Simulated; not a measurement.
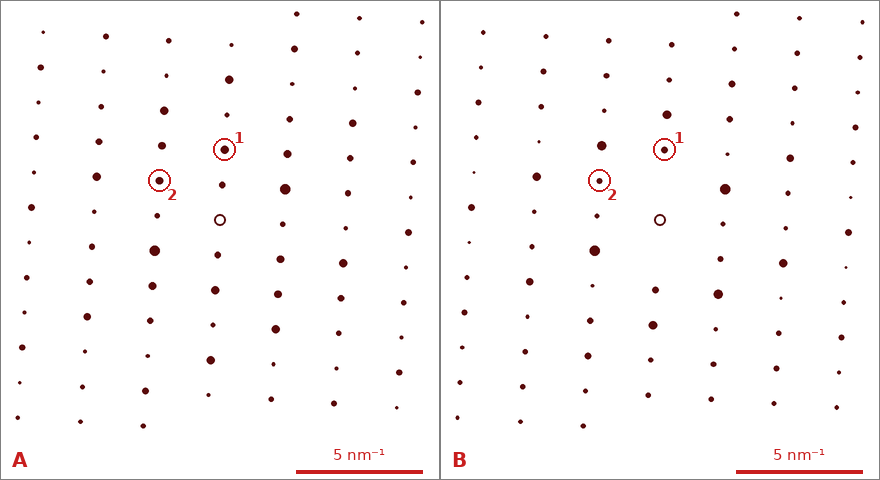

Kinematic electron diffraction patterns (200 kV, B = 0.5 Å², same scale) along [010] of the run's own cell, for the start and the end of one relaxation of KI2 with DFT, PAW plane waves, r2scan, spin-orbit. k mesh 6×6×3. The start is a generated model structure, and the relaxation ends in the nearest stationary point of its symmetry, not necessarily the ground state. Spot 1 is 0 0 -2 and spot 2 is -1 0 -1 in both.

Start structure:

```yaml
crystal:
  lattice:
    - [2.31061, 4.00209, 0.00000]
    - [-2.31061, 4.00209, 0.00000]
    - [0.00000, 0.00000, 7.17938]
  atoms:
    - { symbol: K, position: [0.00000, 0.00000, 0.00000] }
    - { symbol: I, position: [0.33333, 0.33333, 0.25000] }
    - { symbol: I, position: [0.66667, 0.66667, 0.75000] }
```

Which pattern belongs to the start structure, and which to the relaxed one?

A is the start: its cell gives d(1) = 3.590 Å, d(2) = 3.496 Å and an angle of 60.9°. The spot positions hardly differ, so the intensities decide: those computed from the start structure match A, and B is the relaxed structure.

Name reflections whose intensity changes strongly on relaxation.

0 0 1 fades out of sight; 1 0 -2 goes from 31 to 0.39 % of the strongest spot; 1 0 3 goes from 43 to 2.1 % of the strongest spot; 2 0 2 goes from 14 to 0.17 % of the strongest spot.

What did the relaxation do to the structure and the energy?

The cell was held fixed; with the mean shift removed, the atoms moved by up to 0.39 Å relative to the cell; the space group stayed P-3m1 (No. 164); the free energy fell by 100 meV an atom.

Run time: the run behind this (3 atoms in its input) needed 1.9 min of wall time on 2 threads (processor not recorded). Launch command: `dft run input.yaml --threads 2 --pin off --max-ram 3584MiB --backend cpu --events-out ev --progress --plain --runs-dir out`. The program was a development build.
